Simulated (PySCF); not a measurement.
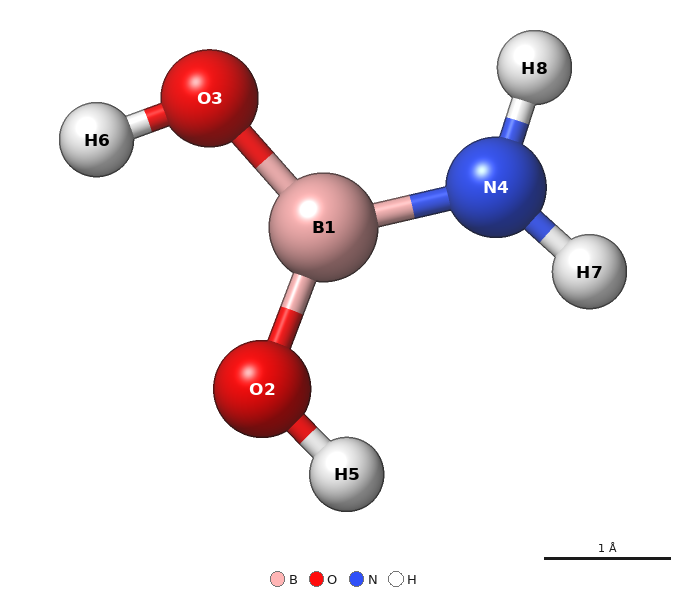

The geometry was computed by an optimisation with PBE0-D4/def2-TZVP. No frequency run is at hand to confirm it as a minimum.

What are the angles O2–B1–O3, O2–B1–N4, O3–B1–N4, B1–O2–H5, B1–O3–H6, B1–N4–H7, B1–N4–H8, H7–N4–H8?

| angle | degrees |
| --- | --- |
| O2–B1–O3 | 117.8 |
| O2–B1–N4 | 123.9 |
| O3–B1–N4 | 118.3 |
| B1–O2–H5 | 114.5 |
| B1–O3–H6 | 111.3 |
| B1–N4–H7 | 124.8 |
| B1–N4–H8 | 120.9 |
| H7–N4–H8 | 114.3 |

Run time: the PBE0-D4/def2-TZVP relaxation behind this (8 atoms in its input) took 27 s of wall time on 4 threads of Arm Neoverse V1. The host was shared with other jobs.
